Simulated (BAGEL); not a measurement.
**BeH2 (beryllium dihydride): PBE0/aug-cc-pVTZ (density fitting with qzvpp-jkfit)**

Aim: the energy change on altering one bond length of BeH2 (beryllium dihydride) at PBE0/aug-cc-pVTZ (density fitting with qzvpp-jkfit), from 2 runs. 

The calculation is run with BAGEL 1.2.2.

11 further runs of the same task are left out: 11 set aside as unsound or not needed.

## Step 1: The molecule

The species is BeH2 (3 atoms), meant as a singlet with charge 0. SMILES: `[BeH2]`. Geometry: a GFN2-xTB relaxation, a rough one for these elements and not checked as a minimum.

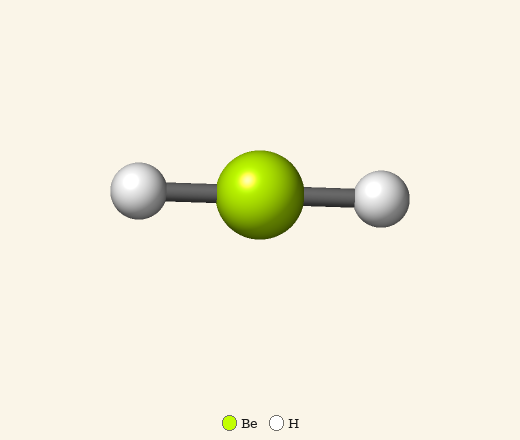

The structure, seen from a chosen angle (beryllium green, hydrogen white).

## Step 2: The energy at PBE0/aug-cc-pVTZ (density fitting with qzvpp-jkfit)

job.json reads:

```json
{ "bagel" : [

{
  "title" : "molecule",
  "basis" : "aug-cc-pvtz.json",
  "df_basis" : "qzvpp-jkfit",
  "angstrom" : true,
  "geometry" : [
    { "atom" : "Be", "xyz" : [    0.000610,   -0.000320,    0.000290 ] },
    { "atom" : "H", "xyz" : [    0.710620,    0.942160,    0.493580 ] },
    { "atom" : "H", "xyz" : [   -0.711220,   -0.941840,   -0.493870 ] }
  ]
},
{
  "title" : "ks",
  "xc_func" : "pbe0"
},
{
  "title" : "print",
  "file" : "orbitals.molden",
  "orbitals" : true
}

]}
```

The basis set aug-cc-pVTZ is read from a file made from the Basis Set Exchange's data (not shown).

Command:

```sh
$ BAGEL_NUM_THREADS=1 BAGEL job.json > job.out
```

Standard output:

```text
* using 1 threads per process

  ===============================================================
  ===============================================================

  *** Geometry ***

  { "atom" : "Be", "xyz" : [      0.001153,     -0.000605,      0.000548 ] },
  { "atom" : "H", "xyz" : [      1.342877,      1.780424,      0.932731 ] },
  { "atom" : "H", "xyz" : [     -1.344011,     -1.779820,     -0.933279 ] },

  Number of auxiliary basis functions:       87

  Since a DF basis is specified, we compute 2- and 3-index integrals:
    o Being stored without compression. Storage requirement is 0.006 GB

  Number of basis functions:       92
  Number of electrons      :        6

    * METHOD: MOLECULE                             0.02

  *** Kohn-Sham DFT ***

    * Removing 2958 points whose weight is below 1.00e-10
    * Grid points: 41760

  === Nuclear Repulsion ===
     3.5160675463

       - DIIS with orbital gradients will be used.

  === KS iteration (pbe0 / aug-cc-pvtz.json) ===
      0        -13.50813582          0.05478651           0.10
      1        -15.60209116          0.03276862           0.09
      2        -15.84546682          0.01039078           0.08
      3        -15.87268478          0.00041784           0.08
      4        -15.87274085          0.00005318           0.08
      5        -15.87274210          0.00000781           0.08
      6        -15.87274212          0.00000042           0.08
      7        -15.87274212          0.00000003           0.08
      8        -15.87274212          0.00000000           0.08
    * SCF iteration converged.

    * Permanent dipole moment:
           (   -0.001266,     0.000775,    -0.000593) a.u.

    * METHOD: KS                                   0.89

    * METHOD: PRINT                                0.01

  ===============================================================
```

It took 1.1 s on 1 thread of Arm Neoverse V2, shared host; peak memory 0.19 GiB.

## Step 3: The distorted shape

input.json reads:

```json
{ "bagel": [

{
  "title": "molecule",
  "basis": "aug-cc-pvtz.json",
  "df_basis": "qzvpp-jkfit",
  "angstrom": "true",
  "geometry": [
    { "atom": "Be", "xyz": [   -0.851405,   -1.131300,   -0.591660 ] },
    { "atom": "H", "xyz": [    0.710620,    0.942160,    0.493580 ] },
    { "atom": "H", "xyz": [   -1.563235,   -2.072820,   -1.085820 ] }
  ]
},
{ "title": "ks", "xc_func": "pbe0" },
{ "title": "print", "file": "orbitals.molden", "orbitals": "true" }

]}
```

The basis set aug-cc-pVTZ is read from a file made from the Basis Set Exchange's data (not shown).

Command:

```sh
$ BAGEL_NUM_THREADS=1 BAGEL input.json > input.out
```

Standard output:

```text
* using 1 threads per process

  ===============================================================
  ===============================================================

  *** Geometry ***

  { "atom" : "Be", "xyz" : [     -1.608922,     -2.137847,     -1.118075 ] },
  { "atom" : "H", "xyz" : [      1.342877,      1.780424,      0.932731 ] },
  { "atom" : "H", "xyz" : [     -2.954086,     -3.917062,     -2.051902 ] },

  Number of auxiliary basis functions:       87

  Since a DF basis is specified, we compute 2- and 3-index integrals:
    o Being stored without compression. Storage requirement is 0.006 GB

  Number of basis functions:       92
  Number of electrons      :        6

    * METHOD: MOLECULE                             0.02

  *** Kohn-Sham DFT ***

    * Removing 2190 points whose weight is below 1.00e-10
    * Grid points: 42528

  === Nuclear Repulsion ===
     2.5357718733

       - DIIS with orbital gradients will be used.

  === KS iteration (pbe0 / aug-cc-pvtz.json) ===
      0        -12.55342278          0.04344299           0.09
      1        -13.65914347          0.02360081           0.09
      2        -14.55198703          0.03392735           0.08
      3        -15.30154874          0.01902070           0.08
      4        -15.61901533          0.01602949           0.08
      5        -15.49392570          0.01964138           0.08
      6        -15.58249170          0.01718701           0.08
      7        -15.70670457          0.00782741           0.08
      8        -15.73863733          0.00026494           0.08
      9        -15.73864927          0.00031112           0.08
     10        -15.73869027          0.00007894           0.08
     11        -15.73869296          0.00000793           0.08
     12        -15.73869299          0.00000011           0.08
     13        -15.73869299          0.00000001           0.08
    * SCF iteration converged.

    * Permanent dipole moment:
           (    0.588097,     0.782198,     0.408769) a.u.

    * METHOD: KS                                   1.29

    * METHOD: PRINT                                0.01

  ===============================================================
```

Run time: 1.5 s. Hardware: 1 thread of Arm Neoverse V2, shared host; peak memory 0.2 GiB.

## Step 4: What came out

Level: PBE0/aug-cc-pVTZ (density fitting with qzvpp-jkfit).

| quantity | value |
| --- | --- |
| first shape: total energy | -15.87274 Eh |
| first shape: dipole moment | 0.00 D |
| first shape: HOMO energy | -8.95 eV |
| first shape: LUMO energy | -0.80 eV |
| first shape: HOMO–LUMO gap | 8.15 eV |
| distorted shape: total energy | -15.73869 Eh |
| distorted shape: dipole moment | 2.70 D |
| distorted shape: HOMO energy | -6.49 eV |
| distorted shape: LUMO energy | -2.57 eV |
| distorted shape: HOMO–LUMO gap | 3.92 eV |
| energy change with the Be1–H2 bond stretched from 1.279 to 2.814 Å | 3.648 eV |

One bond (distorted shape) is far stretched, which a spin-restricted single reference describes badly; a broken-symmetry solution may lie lower. With the Be1–H2 bond stretched from 1.279 to 2.814 Å the energy rises by 3.65 eV (352 kJ/mol). The first shape isn't relaxed at this level, so the change isn't measured from a minimum. A restricted reference can't describe the breaking bond well at this length.
